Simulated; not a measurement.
# Si₂H₇Cl: molecular dynamics (part 1 of 3)

System: Si₂H₇Cl.
Method: RKS PBE-D4/6-31G*.

It belongs to a series of runs on one base structure; here: dynamics from the highest image of the converged band. Figures and captions count atoms from 1; the log counts them from 0 in places.

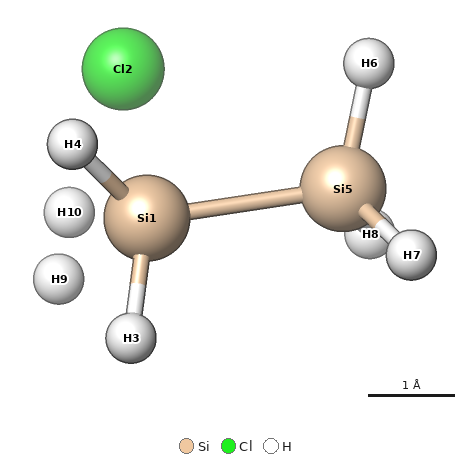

The input geometry (ball-and-stick view, seen at a tilt; atoms are numbered from 1 in the order of the input). Bond lengths as drawn: H–Si 1.49 to 1.52 Å and Si–Si 2.34 Å.

### The input
```yaml
crystal:
  periodic: [false, false, false]
  atoms:
    - { symbol: Si, position_ang: [0.084196, -0.182304, -0.001115] }
    - { symbol: Cl, position_ang: [-0.321995, -1.311507, 2.293562] }
    - { symbol: H, position_ang: [1.007422, 0.230964, -1.13311] }
    - { symbol: H, position_ang: [-0.368076, 1.101315, 0.604892] }
    - { symbol: Si, position_ang: [-1.336413, -1.865616, -0.795169] }
    - { symbol: H, position_ang: [-2.612559, -1.842229, -0.019074] }
    - { symbol: H, position_ang: [-1.602941, -1.655881, -2.260846] }
    - { symbol: H, position_ang: [-0.621403, -3.167856, -0.614327] }
    - { symbol: H, position_ang: [1.648459, -0.549877, 0.692402] }
    - { symbol: H, position_ang: [1.15951, -0.864809, 1.357384] }
basis:
  gaussian: { orbitals: "6-31G*" }
hamiltonian:
  xc: pbe
  dispersion: d4
md:
  timestep: 0.5
  n_steps: 133
  ensemble: nve
  temperature: 300.0
  initial_velocities: maxwell_boltzmann
  seed: 10476
```

Machine: 1 thread of Arm Neoverse V2, 24 GiB of memory available, shared host.

Command:
```bash
dft run input.yaml --threads 1 --pin off --max-ram 2048MiB --backend cpu --events-out ev --progress --plain --runs-dir out
```

### Output
```
Engine: dft, aarch64-unknown-linux-gnu
Functional definition: PBE
  parameter kappa = 0.804
  parameter beta = 0.06672455060314922
  exchange = pbe_x(kappa = kappa, mu = beta*pi^2/3)
  correlation = pbe_c(beta = beta)
959 factors; their error is unknown
mean field evaluation 1: about -28373.5387 eV, gradient 1.8e1 eV
mean field evaluation 2: about -28371.7863 eV, gradient 3.0e1 eV
mean field evaluation 4: about -28374.6966 eV, gradient 1.5e0 eV
mean field evaluation 8: about -28374.6288 eV, gradient 2.2e-2 eV
mean field -28374.62884747 eV, -1042.7483771304 hartree, gradient 7.6e-6 eV, S^2 0.000000; 0 other end points of the search recorded, 0 dependent functions left out
the calculation of the forces begins
reference -28374.62888615 eV, -1042.7483785519 hartree; 26, 26 occupied and 45, 45 virtual orbitals, 959 factors
md step     0: t =     0.00 fs  T =   300.0 K  F+E_penalty+E_count = -28374.85436609 eV  E_kin = 0.310224 eV  conserved = -28374.54414209 eV  (25 SCF iters)
these checks for a lower state are left out or cut short: starts, cluster_reference, orbital_swaps, neighbouring_geometries, increment
959 factors; their error is unknown
mean field evaluation 16: about -28374.6982 eV, gradient 6.1e-1 eV
mean field -28374.62357914 eV, -1042.7481835227 hartree, gradient 6.4e-6 eV, S^2 0.000000; 0 other end points of the search recorded, 0 dependent functions left out
the calculation of the forces begins
reference -28374.62361782 eV, -1042.7481849440 hartree; 26, 26 occupied and 45, 45 virtual orbitals, 959 factors
md step     1: t =     0.50 fs  T =   295.0 K  F+E_penalty+E_count = -28374.84917362 eV  E_kin = 0.305065 eV  conserved = -28374.54410875 eV  (27 SCF iters)
[... from here on the SCF iterations and repeated set-up lines of each step are left out, up to the last step ...]
md step     2: t =     1.00 fs  T =   280.8 K  F+E_penalty+E_count = -28374.83436847 eV  E_kin = 0.290376 eV  conserved = -28374.54399241 eV  (28 SCF iters)
md step     3: t =     1.50 fs  T =   259.2 K  F+E_penalty+E_count = -28374.81184165 eV  E_kin = 0.268033 eV  conserved = -28374.54380881 eV  (28 SCF iters)
md step     4: t =     2.00 fs  T =   233.0 K  F+E_penalty+E_count = -28374.78454505 eV  E_kin = 0.240960 eV  conserved = -28374.54358554 eV  (28 SCF iters)
md step     5: t =     2.50 fs  T =   205.7 K  F+E_penalty+E_count = -28374.75604922 eV  E_kin = 0.212691 eV  conserved = -28374.54335823 eV  (28 SCF iters)
md step     6: t =     3.00 fs  T =   180.6 K  F+E_penalty+E_count = -28374.72997022 eV  E_kin = 0.186804 eV  conserved = -28374.54316577 eV  (28 SCF iters)
md step     7: t =     3.50 fs  T =   160.8 K  F+E_penalty+E_count = -28374.70936341 eV  E_kin = 0.166322 eV  conserved = -28374.54304094 eV  (28 SCF iters)
md step     8: t =     4.00 fs  T =   148.2 K  F+E_penalty+E_count = -28374.69621977 eV  E_kin = 0.153219 eV  conserved = -28374.54300093 eV  (28 SCF iters)
md step     9: t =     4.50 fs  T =   143.3 K  F+E_penalty+E_count = -28374.69119031 eV  E_kin = 0.148145 eV  conserved = -28374.54304521 eV  (28 SCF iters)
md step    10: t =     5.00 fs  T =   145.5 K  F+E_penalty+E_count = -28374.69359342 eV  E_kin = 0.150437 eV  conserved = -28374.54315596 eV  (27 SCF iters)
md step    11: t =     5.50 fs  T =   153.2 K  F+E_penalty+E_count = -28374.70168532 eV  E_kin = 0.158380 eV  conserved = -28374.54330485 eV  (26 SCF iters)
md step    12: t =     6.00 fs  T =   164.0 K  F+E_penalty+E_count = -28374.71309768 eV  E_kin = 0.169635 eV  conserved = -28374.54346234 eV  (27 SCF iters)
md step    13: t =     6.50 fs  T =   175.7 K  F+E_penalty+E_count = -28374.72531494 eV  E_kin = 0.181714 eV  conserved = -28374.54360119 eV  (26 SCF iters)
md step    14: t =     7.00 fs  T =   186.1 K  F+E_penalty+E_count = -28374.73610057 eV  E_kin = 0.192398 eV  conserved = -28374.54370280 eV  (26 SCF iters)
md step    15: t =     7.50 fs  T =   193.5 K  F+E_penalty+E_count = -28374.74380611 eV  E_kin = 0.200050 eV  conserved = -28374.54375645 eV  (27 SCF iters)
md step    16: t =     8.00 fs  T =   197.1 K  F+E_penalty+E_count = -28374.74755575 eV  E_kin = 0.203799 eV  conserved = -28374.54375669 eV  (27 SCF iters)
md step    17: t =     8.50 fs  T =   196.9 K  F+E_penalty+E_count = -28374.74732574 eV  E_kin = 0.203620 eV  conserved = -28374.54370603 eV  (27 SCF iters)
md step    18: t =     9.00 fs  T =   193.7 K  F+E_penalty+E_count = -28374.74392095 eV  E_kin = 0.200310 eV  conserved = -28374.54361074 eV  (25 SCF iters)
md step    19: t =     9.50 fs  T =   188.9 K  F+E_penalty+E_count = -28374.73886785 eV  E_kin = 0.195385 eV  conserved = -28374.54348255 eV  (27 SCF iters)
md step    20: t =    10.00 fs  T =   184.6 K  F+E_penalty+E_count = -28374.73421491 eV  E_kin = 0.190877 eV  conserved = -28374.54333827 eV  (26 SCF iters)
md step    21: t =    10.50 fs  T =   182.8 K  F+E_penalty+E_count = -28374.73224884 eV  E_kin = 0.189048 eV  conserved = -28374.54320109 eV  (27 SCF iters)
md step    22: t =    11.00 fs  T =   185.7 K  F+E_penalty+E_count = -28374.73514164 eV  E_kin = 0.192049 eV  conserved = -28374.54309309 eV  (26 SCF iters)
md step    23: t =    11.50 fs  T =   194.9 K  F+E_penalty+E_count = -28374.74459624 eV  E_kin = 0.201564 eV  conserved = -28374.54303222 eV  (26 SCF iters)
md step    24: t =    12.00 fs  T =   211.3 K  F+E_penalty+E_count = -28374.76156188 eV  E_kin = 0.218534 eV  conserved = -28374.54302773 eV  (26 SCF iters)
md step    25: t =    12.50 fs  T =   235.0 K  F+E_penalty+E_count = -28374.78609826 eV  E_kin = 0.243022 eV  conserved = -28374.54307646 eV  (27 SCF iters)
md step    26: t =    13.00 fs  T =   265.2 K  F+E_penalty+E_count = -28374.81743452 eV  E_kin = 0.274272 eV  conserved = -28374.54316232 eV  (26 SCF iters)
md step    27: t =    13.50 fs  T =   300.7 K  F+E_penalty+E_count = -28374.85421519 eV  E_kin = 0.310950 eV  conserved = -28374.54326473 eV  (26 SCF iters)
md step    28: t =    14.00 fs  T =   339.9 K  F+E_penalty+E_count = -28374.89484500 eV  E_kin = 0.351483 eV  conserved = -28374.54336232 eV  (26 SCF iters)
md step    29: t =    14.50 fs  T =   381.4 K  F+E_penalty+E_count = -28374.93783095 eV  E_kin = 0.394387 eV  conserved = -28374.54344406 eV  (26 SCF iters, 3 dispersion substeps)
md step    30: t =    15.00 fs  T =   424.0 K  F+E_penalty+E_count = -28374.98198748 eV  E_kin = 0.438473 eV  conserved = -28374.54351417 eV  (26 SCF iters, 3 dispersion substeps)
md step    31: t =    15.50 fs  T =   466.9 K  F+E_penalty+E_count = -28375.02640771 eV  E_kin = 0.482809 eV  conserved = -28374.54359916 eV  (26 SCF iters, 3 dispersion substeps)
md step    32: t =    16.00 fs  T =   509.0 K  F+E_penalty+E_count = -28375.07012121 eV  E_kin = 0.526373 eV  conserved = -28374.54374839 eV  (25 SCF iters, 3 dispersion substeps)
md step    33: t =    16.50 fs  T =   548.7 K  F+E_penalty+E_count = -28375.11142433 eV  E_kin = 0.567396 eV  conserved = -28374.54402786 eV  (26 SCF iters, 3 dispersion substeps)
md step    34: t =    17.00 fs  T =   582.6 K  F+E_penalty+E_count = -28375.14699868 eV  E_kin = 0.602503 eV  conserved = -28374.54449608 eV  (26 SCF iters, 3 dispersion substeps)
md step    35: t =    17.50 fs  T =   605.4 K  F+E_penalty+E_count = -28375.17121948 eV  E_kin = 0.626077 eV  conserved = -28374.54514236 eV  (25 SCF iters, 3 dispersion substeps)
md step    36: t =    18.00 fs  T =   610.0 K  F+E_penalty+E_count = -28375.17656334 eV  E_kin = 0.630775 eV  conserved = -28374.54578865 eV  (25 SCF iters, 3 dispersion substeps)
md step    37: t =    18.50 fs  T =   590.3 K  F+E_penalty+E_count = -28375.15646191 eV  E_kin = 0.610441 eV  conserved = -28374.54602092 eV  (26 SCF iters, 3 dispersion substeps)
md step    38: t =    19.00 fs  T =   547.4 K  F+E_penalty+E_count = -28375.11134983 eV  E_kin = 0.566035 eV  conserved = -28374.54531513 eV  (24 SCF iters, 3 dispersion substeps)
md step    39: t =    19.50 fs  T =   495.3 K  F+E_penalty+E_count = -28375.05568210 eV  E_kin = 0.512159 eV  conserved = -28374.54352278 eV  (24 SCF iters, 3 dispersion substeps)
md step    40: t =    20.00 fs  T =   461.6 K  F+E_penalty+E_count = -28375.01882343 eV  E_kin = 0.477373 eV  conserved = -28374.54145020 eV  (23 SCF iters, 3 dispersion substeps)
md step    41: t =    20.50 fs  T =   475.6 K  F+E_penalty+E_count = -28375.03240196 eV  E_kin = 0.491789 eV  conserved = -28374.54061250 eV  (23 SCF iters, 3 dispersion substeps)
md step    42: t =    21.00 fs  T =   548.1 K  F+E_penalty+E_count = -28375.10864271 eV  E_kin = 0.566792 eV  conserved = -28374.54185076 eV  (24 SCF iters, 3 dispersion substeps)
md step    43: t =    21.50 fs  T =   661.9 K  F+E_penalty+E_count = -28375.22880615 eV  E_kin = 0.684436 eV  conserved = -28374.54436977 eV  (24 SCF iters, 3 dispersion substeps)
md step    44: t =    22.00 fs  T =   781.2 K  F+E_penalty+E_count = -28375.35442691 eV  E_kin = 0.807835 eV  conserved = -28374.54659153 eV  (24 SCF iters, 3 dispersion substeps)
md step    45: t =    22.50 fs  T =   872.7 K  F+E_penalty+E_count = -28375.45005977 eV  E_kin = 0.902484 eV  conserved = -28374.54757578 eV  (24 SCF iters, 3 dispersion substeps)
md step    46: t =    23.00 fs  T =   919.2 K  F+E_penalty+E_count = -28375.49786498 eV  E_kin = 0.950489 eV  conserved = -28374.54737631 eV  (24 SCF iters, 3 dispersion substeps)
md step    47: t =    23.50 fs  T =   920.2 K  F+E_penalty+E_count = -28375.49803819 eV  E_kin = 0.951530 eV  conserved = -28374.54650860 eV  (25 SCF iters, 3 dispersion substeps)
md step    48: t =    24.00 fs  T =   886.2 K  F+E_penalty+E_count = -28375.46181916 eV  E_kin = 0.916375 eV  conserved = -28374.54544387 eV  (25 SCF iters, 3 dispersion substeps)
md step    49: t =    24.50 fs  T =   831.7 K  F+E_penalty+E_count = -28375.40445147 eV  E_kin = 0.860004 eV  conserved = -28374.54444701 eV  (26 SCF iters, 3 dispersion substeps)
md step    50: t =    25.00 fs  T =   771.0 K  F+E_penalty+E_count = -28375.34089272 eV  E_kin = 0.797276 eV  conserved = -28374.54361714 eV  (26 SCF iters, 3 dispersion substeps)
md step    51: t =    25.50 fs  T =   716.6 K  F+E_penalty+E_count = -28375.28396837 eV  E_kin = 0.740995 eV  conserved = -28374.54297374 eV  (26 SCF iters, 3 dispersion substeps)
md step    52: t =    26.00 fs  T =   678.2 K  F+E_penalty+E_count = -28375.24382584 eV  E_kin = 0.701314 eV  conserved = -28374.54251149 eV  (25 SCF iters, 3 dispersion substeps)
md step    53: t =    26.50 fs  T =   663.0 K  F+E_penalty+E_count = -28375.22784434 eV  E_kin = 0.685616 eV  conserved = -28374.54222847 eV  (27 SCF iters, 3 dispersion substeps)
md step    54: t =    27.00 fs  T =   675.4 K  F+E_penalty+E_count = -28375.24057393 eV  E_kin = 0.698441 eV  conserved = -28374.54213244 eV  (25 SCF iters, 3 dispersion substeps)
md step    55: t =    27.50 fs  T =   716.9 K  F+E_penalty+E_count = -28375.28357464 eV  E_kin = 0.741334 eV  conserved = -28374.54224037 eV  (25 SCF iters, 3 dispersion substeps)
md step    56: t =    28.00 fs  T =   785.8 K  F+E_penalty+E_count = -28375.35514646 eV  E_kin = 0.812568 eV  conserved = -28374.54257853 eV  (25 SCF iters, 3 dispersion substeps)
md step    57: t =    28.50 fs  T =   876.9 K  F+E_penalty+E_count = -28375.44996637 eV  E_kin = 0.906789 eV  conserved = -28374.54317720 eV  (24 SCF iters, 3 dispersion substeps)
md step    58: t =    29.00 fs  T =   981.2 K  F+E_penalty+E_count = -28375.55869773 eV  E_kin = 1.014633 eV  conserved = -28374.54406446 eV  (24 SCF iters, 3 dispersion substeps)
md step    59: t =    29.50 fs  T =  1085.5 K  F+E_penalty+E_count = -28375.66774172 eV  E_kin = 1.122510 eV  conserved = -28374.54523174 eV  (25 SCF iters, 3 dispersion substeps)
md step    60: t =    30.00 fs  T =  1173.1 K  F+E_penalty+E_count = -28375.75965173 eV  E_kin = 1.213086 eV  conserved = -28374.54656527 eV  (25 SCF iters, 3 dispersion substeps)
md step    61: t =    30.50 fs  T =  1225.8 K  F+E_penalty+E_count = -28375.81526724 eV  E_kin = 1.267533 eV  conserved = -28374.54773465 eV  (24 SCF iters, 3 dispersion substeps)
md step    62: t =    31.00 fs  T =  1229.1 K  F+E_penalty+E_count = -28375.81907252 eV  E_kin = 1.270943 eV  conserved = -28374.54813000 eV  (23 SCF iters, 3 dispersion substeps)
md step    63: t =    31.50 fs  T =  1181.1 K  F+E_penalty+E_count = -28375.76835625 eV  E_kin = 1.221303 eV  conserved = -28374.54705350 eV  (23 SCF iters, 3 dispersion substeps)
md step    64: t =    32.00 fs  T =  1100.8 K  F+E_penalty+E_count = -28375.68272301 eV  E_kin = 1.138323 eV  conserved = -28374.54439981 eV  (23 SCF iters, 3 dispersion substeps)
md step    65: t =    32.50 fs  T =  1027.6 K  F+E_penalty+E_count = -28375.60401669 eV  E_kin = 1.062606 eV  conserved = -28374.54141023 eV  (23 SCF iters, 3 dispersion substeps)
md step    66: t =    33.00 fs  T =  1002.8 K  F+E_penalty+E_count = -28375.57719032 eV  E_kin = 1.037017 eV  conserved = -28374.54017363 eV  (23 SCF iters, 3 dispersion substeps)
md step    67: t =    33.50 fs  T =  1043.4 K  F+E_penalty+E_count = -28375.62056073 eV  E_kin = 1.078943 eV  conserved = -28374.54161794 eV  (23 SCF iters, 3 dispersion substeps)
md step    68: t =    34.00 fs  T =  1130.0 K  F+E_penalty+E_count = -28375.71292173 eV  E_kin = 1.168465 eV  conserved = -28374.54445679 eV  (23 SCF iters, 3 dispersion substeps)
md step    69: t =    34.50 fs  T =  1223.0 K  F+E_penalty+E_count = -28375.81134468 eV  E_kin = 1.264655 eV  conserved = -28374.54668937 eV  (23 SCF iters, 3 dispersion substeps)
md step    70: t =    35.00 fs  T =  1288.6 K  F+E_penalty+E_count = -28375.87993568 eV  E_kin = 1.332530 eV  conserved = -28374.54740548 eV  (23 SCF iters, 3 dispersion substeps)
md step    71: t =    35.50 fs  T =  1312.8 K  F+E_penalty+E_count = -28375.90441575 eV  E_kin = 1.357508 eV  conserved = -28374.54690754 eV  (23 SCF iters, 3 dispersion substeps)
md step    72: t =    36.00 fs  T =  1299.0 K  F+E_penalty+E_count = -28375.88918165 eV  E_kin = 1.343292 eV  conserved = -28374.54588966 eV  (23 SCF iters, 3 dispersion substeps)
md step    73: t =    36.50 fs  T =  1259.8 K  F+E_penalty+E_count = -28375.84763540 eV  E_kin = 1.302768 eV  conserved = -28374.54486731 eV  (25 SCF iters, 3 dispersion substeps)
md step    74: t =    37.00 fs  T =  1209.1 K  F+E_penalty+E_count = -28375.79435459 eV  E_kin = 1.250290 eV  conserved = -28374.54406496 eV  (23 SCF iters, 3 dispersion substeps)
md step    75: t =    37.50 fs  T =  1158.3 K  F+E_penalty+E_count = -28375.74130240 eV  E_kin = 1.197788 eV  conserved = -28374.54351488 eV  (25 SCF iters, 3 dispersion substeps)
md step    76: t =    38.00 fs  T =  1115.8 K  F+E_penalty+E_count = -28375.69697126 eV  E_kin = 1.153803 eV  conserved = -28374.54316783 eV  (25 SCF iters, 3 dispersion substeps)
md step    77: t =    38.50 fs  T =  1086.9 K  F+E_penalty+E_count = -28375.66688579 eV  E_kin = 1.123925 eV  conserved = -28374.54296084 eV  (25 SCF iters, 3 dispersion substeps)
md step    78: t =    39.00 fs  T =  1074.9 K  F+E_penalty+E_count = -28375.65441944 eV  E_kin = 1.111571 eV  conserved = -28374.54284878 eV  (25 SCF iters, 3 dispersion substeps)
md step    79: t =    39.50 fs  T =  1081.7 K  F+E_penalty+E_count = -28375.66140849 eV  E_kin = 1.118592 eV  conserved = -28374.54281660 eV  (24 SCF iters, 3 dispersion substeps)
md step    80: t =    40.00 fs  T =  1107.7 K  F+E_penalty+E_count = -28375.68835259 eV  E_kin = 1.145471 eV  conserved = -28374.54288190 eV  (26 SCF iters, 3 dispersion substeps)
md step    81: t =    40.50 fs  T =  1151.8 K  F+E_penalty+E_count = -28375.73414447 eV  E_kin = 1.191051 eV  conserved = -28374.54309363 eV  (25 SCF iters, 3 dispersion substeps)
```
